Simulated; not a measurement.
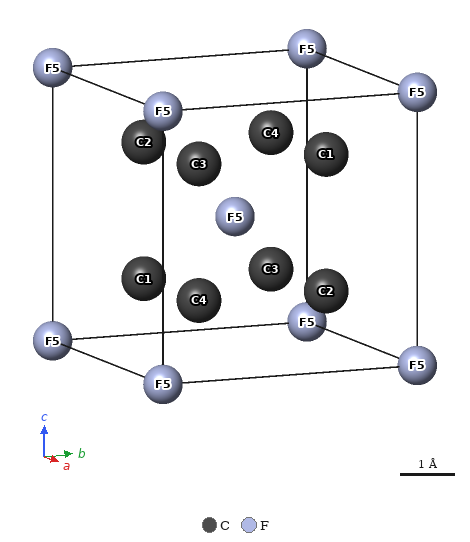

Fig. 1: The input geometry (ball-and-stick view of the cell 2 times as large as that of the calculation, set on its symmetry axes, seen slightly off an axis; atoms are numbered from 1 in the order of the input).

C₄F: single-point calculation

- system: C₄F (5 atoms in the cell)
- method: DFT PBE+D3(BJ), scalar-relativistic, plane waves, PAW, spin-polarised

The structure was made by a generator, so it may or may not be a known phase. Figures and captions count atoms from 1; the log counts them from 0 in places.

The input
```yaml
crystal:
  lattice:
    - [-2.58589106, 2.58589106, 2.58589106]
    - [2.58589106, -2.58589106, 2.58589106]
    - [2.58589106, 2.58589106, -2.58589106]
  atoms:
    - { symbol: C, position: [0.5, 0.5, 0.5], spin: 1.0 }
    - { symbol: C, position: [0.0, 0.0, 0.5], spin: 1.0 }
    - { symbol: C, position: [0.0, 0.5, 0.0], spin: 1.0 }
    - { symbol: C, position: [0.5, 0.0, 0.0], spin: 1.0 }
    - { symbol: F, position: [0.0, 0.0, 0.0], spin: 1.0 }
basis:
  ecutwfc: 420
kpoints:
  mp_grid: { grid: [6, 6, 6] }
hamiltonian:
  xc: pbe
  dispersion: d3bj
scf:
  occupations: { method: gaussian, width: 0.1 }
  lower_state_search: "off"
output:
  forces: true
  stress: true
  eigenvalues: true
  populations: true
magnetization:
  spin_polarized: true
```

Command:
```bash
dft run input.yaml --threads 1 --pin off --max-ram 2560MiB --backend cpu --events-out ev --progress --plain --runs-dir out
```

What the program printed
```
Engine: dft, x86_64-unknown-linux-gnu
Pseudopotentials: kind: paw
Pseudopotential: C, paw, valence charge 4, recommended cutoff 420 eV (normal), C.paw
Pseudopotential: F, paw, valence charge 7, recommended cutoff 420 eV (normal), F.paw
Functional definition: PBE
  parameter kappa = 0.804
  parameter beta = 0.06672455060314922
  exchange = pbe_x(kappa = kappa, mu = beta*pi^2/3)
  correlation = pbe_c(beta = beta)
Crystal: 5 atoms, lattice volume = 69.166 Å³
Basis set: ecut = 420 eV, 1409 PW (Γ), exchange–correlation on 60×60×60 points (8 copies of the dense FFT grid, shifted against one another)
Bands: 19, of which v1, the nominal top of the filled ones, is band 12 counted from 1 (11 counted from 0)
Symmetry: 48 space group operations
Space group: Im-3m (ITA 229), of the structure as read, at distance tolerance 4.1e-5 Å
Magnetic group: BNS 229.140 (UNI 1642), of the structure as read, at distance tolerance 4.1e-5 Å
k-points: 16 of 216
Non-local potential: C, projectors of the file, l = 0: 2, l = 1: 2, l = 2: 1
Non-local potential: F, projectors of the file, l = 0: 2, l = 1: 2, l = 2: 1
PAW form: soft (Blöchl's): semilocal exchange-correlation on the pseudo side does not see the compensation charge
PAW one-centre angular grid: C, 110 points (default); XC on 64 Gauss nodes
PAW one-centre angular grid: F, 110 points (default); XC on 64 Gauss nodes
Starting moments: Σ|m| = 5 μB on 5 of 5 sites
Initial wavefunctions: pseudopotential atomic-orbital guess
Functional: x = pbe(κ = 0.804, μ = 0.2195149727645171), c = pbe(β = 0.06672455060314922)
SCF iter   1: F=—  HF=-1789.031369 eV  |F-HF|=—  |Δ(HF+E_count)|=         —  Δρ=1.05e-1 (↑1.05e-1 ↓5.60e-2)  dr2=1.74e1  dr2_m=8.68e-1  M=2.311 μB ∫|m|=2.311 μB  β_m=0.30  ethr=3.10e-3  ⟨swp⟩=4.8  Hψ=2411  notcnv=0
preconditioner: auto → Kerker (q_TF=auto, 2.271 Å⁻¹)  [metal: Δε(μ)=0.018 eV  Ē_g=7.385 eV  σ=0.100 eV  W_gap=0.10  n_scr=12 (ndim 8)  ℏωp=20.9 eV  f_vac=0.000  D(μ)=3.16/eV (n_scr^D=18)]
spin=Collinear: Kerker preconditioning applied to the charge; magnetization (m = ρ↑ − ρ↓) channel mixes plain (no charge-response kernel on spin).
SCF iter   2: F=—  HF=-1787.491190 eV  |F-HF|=—  |Δ(HF+E_count)|=    1.54e0  Δρ=4.69e-2 (↑2.89e-2 ↓4.69e-2)  dr2=1.03e0  dr2_m=5.22e-1  M=2.335 μB ∫|m|=2.336 μB  β_m=0.30  ethr=3.10e-3  ⟨swp⟩=2.1  Hψ=1421  notcnv=0  defer=48
SCF iter   3: F=—  HF=-1787.488498 eV  |F-HF|=—  |Δ(HF+E_count)|=   2.69e-3  Δρ=2.82e-2 (↑2.64e-2 ↓2.82e-2)  dr2=4.03e-1  dr2_m=3.67e-1  M=1.956 μB ∫|m|=1.958 μB  β_m=0.30  ethr=3.10e-3  ⟨swp⟩=2.1  Hψ=1087  notcnv=0  defer=42
SCF iter   4: F=—  HF=-1787.505280 eV  |F-HF|=—  |Δ(HF+E_count)|=   1.68e-2  Δρ=2.76e-2 (↑2.76e-2 ↓1.50e-2)  dr2=2.71e-1  dr2_m=2.37e-1  M=1.712 μB ∫|m|=1.713 μB  β_m=0.30  ethr=1.75e-3  ⟨swp⟩=2.1  Hψ=1146  notcnv=0  defer=49
SCF iter   5: F=—  HF=-1787.540493 eV  |F-HF|=—  |Δ(HF+E_count)|=   3.52e-2  Δρ=1.67e-2 (↑1.67e-2 ↓1.57e-2)  dr2=1.34e-2  dr2_m=1.62e-1  M=1.543 μB ∫|m|=1.544 μB  β_m=0.30  ethr=1.18e-3  ⟨swp⟩=1.9  Hψ=824  notcnv=0  defer=53
SCF iter   6: F=—  HF=-1787.600633 eV  |F-HF|=—  |Δ(HF+E_count)|=   6.01e-2  Δρ=1.54e-2 (↑1.24e-2 ↓1.54e-2)  dr2=1.76e-2  dr2_m=1.19e-1  M=1.333 μB ∫|m|=1.335 μB  β_m=0.30  ethr=5.81e-5  ⟨swp⟩=2.4  Hψ=1124  notcnv=0  defer=46
SCF iter   7: F=—  HF=-1787.637997 eV  |F-HF|=—  |Δ(HF+E_count)|=   3.74e-2  Δρ=1.23e-2 (↑1.21e-2 ↓1.23e-2)  dr2=8.81e-4  dr2_m=9.43e-2  M=1.124 μB ∫|m|=1.126 μB  β_m=0.30  ethr=5.81e-5  ⟨swp⟩=1.8  Hψ=659  notcnv=0  defer=46
Mixer restart at iter 7: flushing history
spin-set hold released at iteration 7 (site moments contracting): the magnetisation degrees of freedom join the quasi-Newton model from the next iteration; the mixer history was flushed
SCF iter   8: F=—  HF=-1787.672436 eV  |F-HF|=—  |Δ(HF+E_count)|=   3.44e-2  Δρ=1.16e-2 (↑1.16e-2 ↓1.12e-2)  dr2=3.79e-4  dr2_m=8.21e-2  M=0.899 μB ∫|m|=0.902 μB  β_m=0.26  ethr=3.83e-6  ⟨swp⟩=2.0  Hψ=962  notcnv=0  defer=46
SCF iter   9: F=—  HF=-1787.778570 eV  |F-HF|=—  |Δ(HF+E_count)|=   1.06e-1  Δρ=7.77e-3 (↑7.45e-3 ↓7.77e-3)  dr2=1.13e-3  dr2_m=3.63e-2  M=0.259 μB ∫|m|=0.268 μB  β_m=0.59  ethr=1.65e-6  ⟨swp⟩=2.0  Hψ=948  notcnv=0  defer=46
SCF iter  10: F=—  HF=-1787.791751 eV  |F-HF|=—  |Δ(HF+E_count)|=   1.32e-2  Δρ=6.91e-3 (↑6.37e-3 ↓6.91e-3)  dr2=2.41e-3  dr2_m=2.73e-2  M=-0.190 μB ∫|m|=0.195 μB  β_m=0.54  ethr=1.65e-6  ⟨swp⟩=3.4  Hψ=1315  notcnv=0  defer=46
SCF iter  11: F=—  HF=-1787.816426 eV  |F-HF|=—  |Δ(HF+E_count)|=   2.47e-2  Δρ=2.20e-3 (↑1.86e-3 ↓2.20e-3)  dr2=5.70e-4  dr2_m=2.51e-3  M=-0.047 μB ∫|m|=0.049 μB  β_m=0.77  ethr=1.65e-6  ⟨swp⟩=2.0  Hψ=1164  notcnv=0  defer=39
SCF iter  12: F=—  HF=-1787.818596 eV  |F-HF|=—  |Δ(HF+E_count)|=   2.17e-3  Δρ=3.12e-4 (↑3.12e-4 ↓1.34e-4)  dr2=5.05e-5  dr2_m=1.73e-5  M=-0.002 μB ∫|m|=0.003 μB  β_m=0.73  ethr=1.65e-6  ⟨swp⟩=2.0  Hψ=913  notcnv=0  defer=39
SCF iter  13: F=—  HF=-1787.818522 eV  |F-HF|=—  |Δ(HF+E_count)|=   7.39e-5  Δρ=3.80e-4 (↑3.80e-4 ↓3.47e-4)  dr2=1.22e-5  dr2_m=8.29e-5  M=0.010 μB ∫|m|=0.011 μB  β_m=0.73  ethr=2.19e-7  ⟨swp⟩=2.3  Hψ=932  notcnv=0  defer=40
SCF iter  14: F=—  HF=-1787.818607 eV  |F-HF|=—  |Δ(HF+E_count)|=   8.53e-5  Δρ=4.98e-5 (↑4.98e-5 ↓3.13e-5)  dr2=1.37e-6  dr2_m=6.11e-7  M=-0.000 μB ∫|m|=0.001 μB  β_m=0.87  ethr=5.30e-8  ⟨swp⟩=2.0  Hψ=923  notcnv=0  defer=40
SCF iter  15: F=—  HF=-1787.818608 eV  |F-HF|=—  |Δ(HF+E_count)|=   8.51e-7  Δρ=1.53e-5 (↑1.53e-5 ↓1.04e-5)  dr2=1.41e-7  dr2_m=6.40e-8  M=-0.000 μB ∫|m|=0.000 μB  β_m=0.93  ethr=5.97e-9  ⟨swp⟩=2.4  Hψ=903  notcnv=0  defer=40
iter 16 did not close the SCF: its close was put off for a magnetic moment that had not settled (scf_convergence_deferred on its scf_iter line)
SCF iter  16: F=-1787.818608 eV  HF=-1787.818608 eV  |F-HF|=1.87e-8  |Δ(HF+E_count)|=   1.33e-7  Δρ=4.82e-6 (↑4.54e-6 ↓4.82e-6)  dr2=4.21e-9  dr2_m=1.31e-8  M=-0.000 μB ∫|m|=0.000 μB  β_m=0.97  ethr=4.35e-10  ⟨swp⟩=7.0  Hψ=2030  notcnv=0
iter 17 did not close the SCF: its close was put off for a magnetic moment that had not settled (scf_convergence_deferred on its scf_iter line)
SCF iter  17: F=-1787.818608 eV  HF=-1787.818608 eV  |F-HF|=7.23e-11  |Δ(HF+E_count)|=   2.42e-8  Δρ=4.45e-7 (↑4.45e-7 ↓1.97e-7)  dr2=3.30e-10  dr2_m=2.76e-11  M=-0.000 μB ∫|m|=0.000 μB  β_m=0.98  ethr=1.83e-11  ⟨swp⟩=1.0  Hψ=1647  notcnv=0
SCF iter  18: F=-1787.818608 eV  HF=-1787.818608 eV  |F-HF|=8.41e-12  |Δ(HF+E_count)|=  1.28e-10  Δρ=7.80e-8 (↑6.79e-8 ↓7.80e-8)  dr2=1.24e-11  dr2_m=1.27e-12  M=-0.000 μB ∫|m|=0.000 μB  ethr=1.43e-12  ⟨swp⟩=1.0  Hψ=1628  notcnv=0
WARN: the starting moments were not kept: the SCF closed with an absolute magnetisation of 1.5e-6 μB, where they sum to 5 μB in size (5 sites). That is at most 0.1 of that sum. Measured as dr2_m measures the in/out step, that magnetisation stands 3.3e-13 eV from none, at or under the dr2_threshold of 1.0e-7 eV: it is no larger than a step whose dr2_m would equal this threshold. The system may hold no moment; this SCF shows only that its start led to no more than that. To try another start: raise the starting moments (crystal.atoms[].spin, magnetization.per_species, magnetization.initial_magnetization, or on a non-collinear deck that types none of these the spinor_matrix: blocks that start its atoms; where the total moment is fixed, keep their sum and leave initial_magnetization as it is; typed ones take the place of any that the run laid by itself, positive ones on a crystal's lanthanoids without a Hubbard term where scf.initial_density.shell_occupations: [] is typed) or, if the notice of its spin-set hold's release reads "site moments contracting" or "site moments show no strong build", lengthen the hold (scf.mixing.spin_hold: { on: { confirm: 4 } }). Each may lead to a state that holds a moment. A second SCF, from the converged charge density, with the starting moments and any scf.initial_density.shell_occupations laid on it anew, would have followed, and was not run: the deck does not ask for one (magnetization.retry_lost_moments is false, the default). To let it run, set magnetization.retry_lost_moments: true and run the deck again, where that key's refused combinations let it; where memory then withholds it, that run's warning says so.
SCF 1 converged in 18 iterations: F = -1787.818608 eV  dr2 = 1.24e-11
  greatest PAW one-centre occupation: 0.944 electrons in one spin orbital (limit 2), on the F atom at site 4 (counted from 0), in its partial waves of l = 0
```

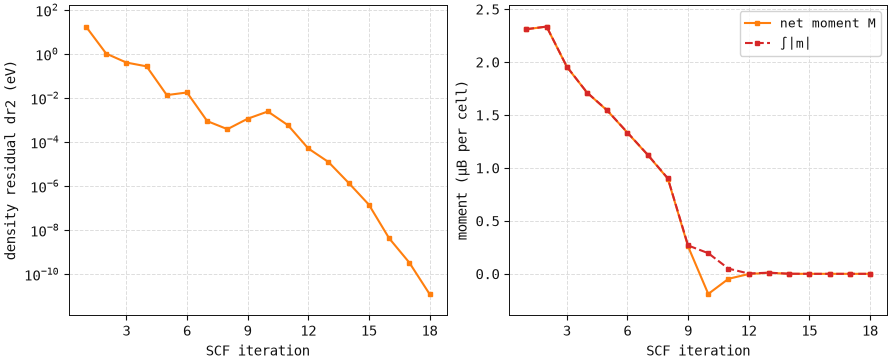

Fig. 2: Convergence of the self-consistent field: density residual dr2 and magnetic moment against the SCF iteration. The residual falls unevenly and jumps up by a factor of two or more 2 times on the way down. The net moment goes from 2.3 to 0.0 μB per cell, and ∫|m| falls to zero.

```
SCF converged after 18 iterations
Magnetization: -0.0000 μB (11.5000 up, 11.5000 down)
Absolute magnetization: 0.0000 μB (∫|ρ↑−ρ↓|, with the PAW one-centre terms)
Spin contamination: 0.0000 ħ² per cell (⟨S²⟩ above its minimum at these occupations)
Per-site moments (μB) at R_I (Å): [(-2.7123403538484926e-7, 0.9237720316188663), (-2.7123403548518566e-7, 0.9237720316188663), (-2.712340354828607e-7, 0.9237720316188663), (-2.712340354743312e-7, 0.9237720316188663), (1.1608911415027826e-7, 0.9237720316188663)]
Free energy (F): -1787.818608 eV
Harris-Foulkes:  -1787.818608 eV  (|F-HF|=8.41e-12)
Internal energy: -1787.810822 eV  (E = F + TS)
E sigma→0 (E₀):  -1787.814715 eV
Entropy (-TS):   -0.007786 eV (-1.557 meV/atom)
Fermi energy:    2.034307 eV
--- Per-component energies (eV) ---
  E_band       = -106.325551
  E_kinetic    = 479.449450
  E_local      = -1095.283790  (includes V_loc(G=0)·N_el)
  E_nonlocal   = 188.460533
  E_hartree    = 354.691543
  E_xc         = -249.174794
  E_vxc        = -309.675567  (∫ρ·V_xc dr)
  E_paw        = -586.297401  (= ΣΔE_a)
  E_vpaw       = -78.661371  (= ΣTr[D̂ρ^β])
  E_aug_tail   = 0.001997  (compensation charges beyond the density's cutoff)
  E_ewald      = -878.873872
  E_disp       = -0.784490  (pairwise vdW)
  E_smearing   = -0.007786  (= −TS)
  E_closure    = 0.000000  (closes the sum)
  Σ components = -1787.818608   (vs F -1787.818608, Δ=0.00e0)
--- Forces (eV/Å), atoms counted from 1 ---
  atom   1  C      0.00000000     0.00000000     0.00000000
  atom   2  C      0.00000000     0.00000000    -0.00000000
  atom   3  C      0.00000000    -0.00000000     0.00000000
  atom   4  C      0.00000000    -0.00000000    -0.00000000
  atom   5  F     -0.00000000     0.00000000    -0.00000000
  max |Σ_I F_I| component: 2.60e-30 eV/Å
--- Stress (GPa, compression-positive) ---
      -20.508603      -0.000000       0.000000
        0.000000     -20.508603      -0.000000
        0.000000      -0.000000     -20.508603
  P = ⅓ Tr σ = -20.5086 GPa (-205.086 kbar)
--- Band table (eV; the first three rows and the last of 32) ---
  k-point 0 ↑: bands = ["-21.5243", "-8.8117", "-5.0427", "-5.0427", "-5.0427", "-4.1598", "-4.1598", "-4.1598", "0.3844", "0.3844", "0.3844", "2.5579", "2.5579", "2.5579", "5.3197", "5.3197", "5.3197", "6.0277", "6.2666"]
  k-point 1 ↑: bands = ["-21.5186", "-8.7216", "-5.7903", "-5.6088", "-5.1734", "-4.1386", "-3.3836", "-3.3430", "0.4529", "0.4694", "0.8453", "2.2408", "2.4983", "2.6464", "4.8420", "4.9789", "5.3116", "5.7286", "5.9079"]
  k-point 2 ↑: bands = ["-21.5073", "-8.4586", "-6.7009", "-6.1545", "-5.4036", "-4.0988", "-2.3590", "-2.2564", "0.5681", "0.6511", "1.8237", "2.0108", "2.3350", "2.8874", "3.7124", "4.3338", "4.8121", "4.9071", "5.4642"]
  k-point 15 ↓: bands = ["-21.4842", "-7.7510", "-7.7510", "-7.7510", "-3.0867", "-1.6155", "-1.6155", "-1.6155", "-1.4181", "-1.4181", "0.1218", "1.5681", "1.5681", "1.5681", "5.4626", "5.4626", "5.4626", "5.6731", "5.6731"]
--- Löwdin populations: 5 sites ---
  site symbol       q [e]    m [muB]
     0      C      3.9432    -0.0000
     1      C      3.9432    -0.0000
     2      C      3.9432    -0.0000
     3      C      3.9432    -0.0000
     4      F      7.1866     0.0000
  spilling = 0.001763 (of n_electrons = 23.000000)
```

File populations.tsv
```
# site	symbol	l	j	q_up	q_dn
# orbitals = lowdin
# n_electrons = 23.000000
# spilling = 0.001763
0	C	0_2S	-	0.939885	0.939885
0	C	1_2P	-	1.031726	1.031726
1	C	0_2S	-	0.939885	0.939885
1	C	1_2P	-	1.031726	1.031726
2	C	0_2S	-	0.939885	0.939885
2	C	1_2P	-	1.031726	1.031726
3	C	0_2S	-	0.939885	0.939885
3	C	1_2P	-	1.031726	1.031726
4	F	0_2S	-	0.980717	0.980717
4	F	1_2P	-	2.612560	2.612560
```

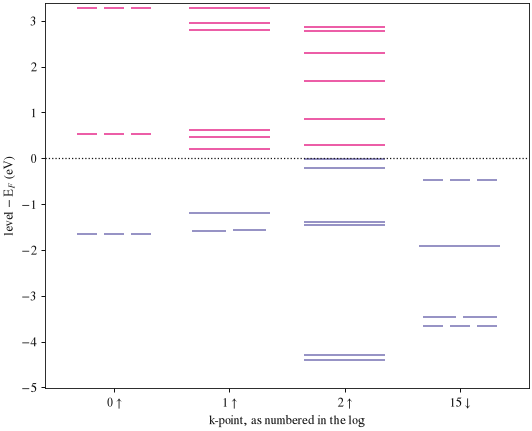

Fig. 3: Kohn–Sham levels near the Fermi level (dotted) at the few k-points that the log prints; levels within 0.02 eV of each other stand side by side. The system is metallic on the full mesh.

Results in brief

| quantity | value |
| --- | --- |
| outcome | converged |
| space group (tolerance 0.01 Å) | Im-3m (229) |
| electrons treated | 23 |
| free energy | −1787.8186 eV |
| Fermi energy | 2.034 eV |
| gap on the k-point mesh | none (metallic) |
| net moment of the cell | 0.00 μB |
| integrated absolute moment | 0.00 μB |
| pressure | −20.51 GPa |
| largest force (length of the vector) | under 0.001 eV/Å |
| hardware | 1 thread of Intel Xeon @ 2.50GHz (Skylake/Cascade Lake), 12 GiB of memory available, shared host |
| wall time | 7 s |
| peak memory | 0.34 GiB |

Warnings of the run: some starting moments were not kept. The cell is under a tension of 21 GPa at this level, so it is not at its equilibrium volume.
